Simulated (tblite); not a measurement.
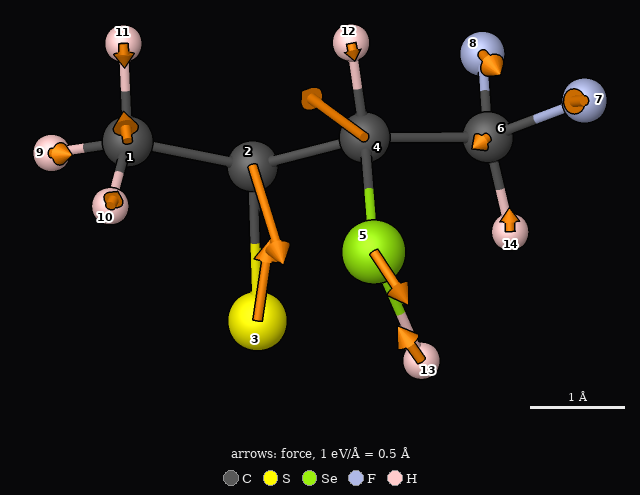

Starting geometry of C₄H₆F₂SSe (charge −1, multiplicity 2) with the computed forces as orange arrows. The picture is a ball-and-stick view, seen at a tilt.

All numbers below come from GFN2-xTB geometry optimisation, gas phase (tblite 0.8.0). 

Is this structure relaxed? If not, where do the atoms go?

It isn't relaxed: the largest force vector, on C4, is 2.82 eV/Å. The final displacements follow the starting forces only in part (cosine between the two patterns 0.48). After 84 geometry steps the energy has fallen by 1.326 eV. The largest move after the best rigid fit is that of H13, 0.83 Å. Largest moves by element: H 0.83 Å, S 0.64 Å, Se 0.52 Å, C 0.34 Å, F 0.26 Å. Near-neighbour distances that change, for instance: C4–Se5 1.981 → 2.781 Å, S3–Se5 3.477 → 4.224 Å, Se5–C6 2.892 → 3.301 Å, C2–Se5 2.946 → 3.292 Å. Bonds break, among them: C4–Se5 (1.98 → 2.78 Å). Among the angles between lasting bonds that change: C2–C4–H12 108.1° → 120.4°, C2–C4–C6 111.9° → 121.9°, S3–C2–C4 112.9° → 122.5°. Cost: 0.51 s on 1 thread of Arm Neoverse V2, with other jobs on the host.
